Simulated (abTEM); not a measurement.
# Electron beams through BaBiO₃ along [001]

BaBiO₃ in the cubic space group Pm3̄m, with a = 4.421 Å. A parallel beam of 300 keV electrons enters along [001]; the intensities behind ever thicker crystals come from a multislice simulation (abTEM) with the atoms at rest. Each diffracted beam stands for itself alone; its equivalents by symmetry are as strong.

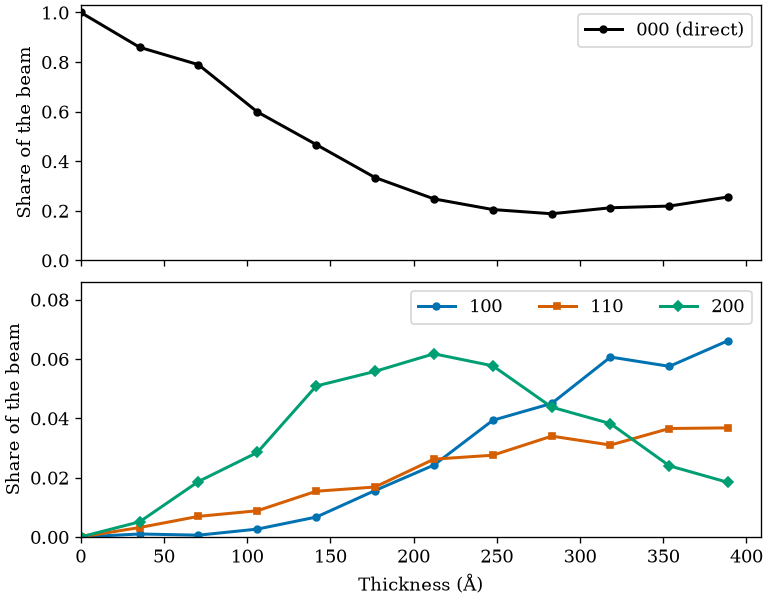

The direct beam weakens to 19 % at 283 Å and stands at 26 % at 389 Å. The strongest diffracted beam, 100, reaches 6.6 % at 389 Å. The potential includes the change by bonding. With free atoms instead, the largest difference among the thicknesses shown is on 000 at 389 Å: 32.2 instead of 25.6 %. The points lie 35 Å apart, so quicker swings would not show. The run says nothing on whether this crystal structure is the stable one.

Cost of the run (abTEM, diffraction pattern, BaBiO3): 8.3 s of wall time on 1 thread of Arm Neoverse V2, shared host.
